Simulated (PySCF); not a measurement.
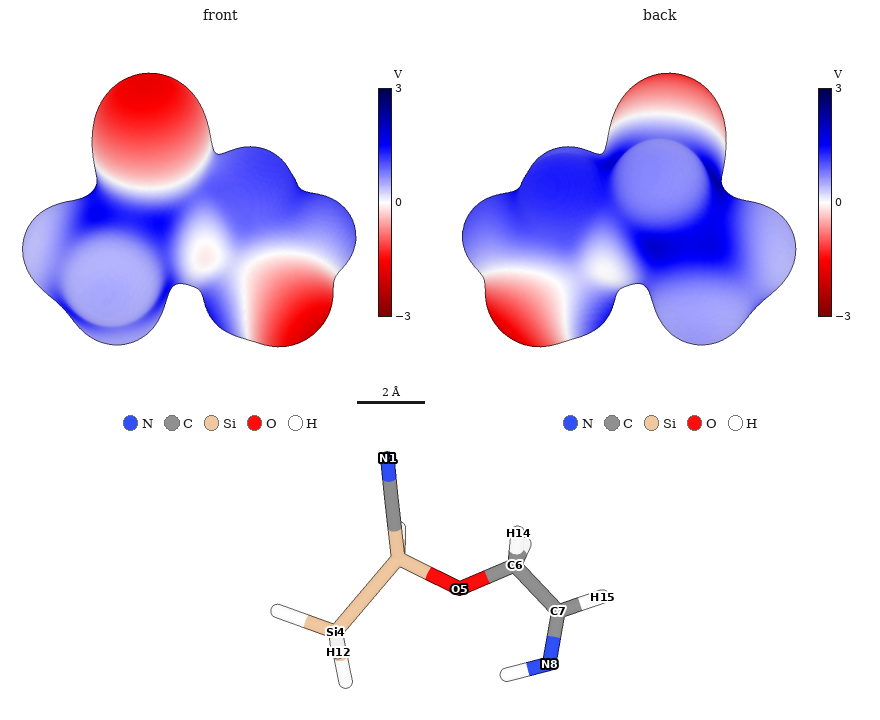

Figure. C3H8N2OSi2. The molecular electrostatic potential painted on the density surface at 0.002 e/bohr³, seen from the front and from behind; the colour scale runs from red (negative) to blue (positive). The bare structure is drawn below in the same view.

Geometry: GFN2-xTB.

All numbers below come from PySCF 2.14.0, B3LYP/def2-SVPD, SCF density, gas phase.

The calculation's input:

```
{"job": {"kind": "uv", "xc": "B3LYP", "basis": "def2-SVPD", "nstates": 8, "ntriplets": 3}, "charge": 0, "multiplicity": 1}
N     -2.071450     3.086235     1.073246
C     -1.811179     2.083265     0.582556
Si    -1.335353     0.430745    -0.178306
Si    -1.768459    -1.377007     1.176447
O      0.284963     0.374849    -0.293555
C      1.180838     1.276447    -0.872992
C      2.590613     0.752421    -0.769190
N      2.958304    -0.329174    -0.263785
H     -1.937270     0.575208    -1.516177
H     -1.289502    -2.631063     0.587527
H     -3.221491    -1.481124     1.324760
H     -1.181520    -1.264942     2.514184
H      0.934981     1.435989    -1.931048
H      1.117034     2.249422    -0.368270
H      3.349696     1.405514    -1.189761
H      2.192196    -0.889981     0.112952
```

Run with:

```sh
OMP_NUM_THREADS=1 python probes_run.py task.json out
```

**Where is the surface potential most negative and most positive?**

The most negative region (about −1.8 V) lies over N8, the most positive (about +1.9 V) over Si3. N8 is a likely acceptor of a hydrogen bond.

**How polar is the molecule by this calculation?**

Its dipole moment is 2.64 D.

The TDDFT B3LYP/def2-SVPD run behind this (16 atoms in its input) took 66 s of wall time on one thread of Arm Neoverse V1, with a peak memory of 0.9 GiB. The host was shared with other jobs, which can slow a run.
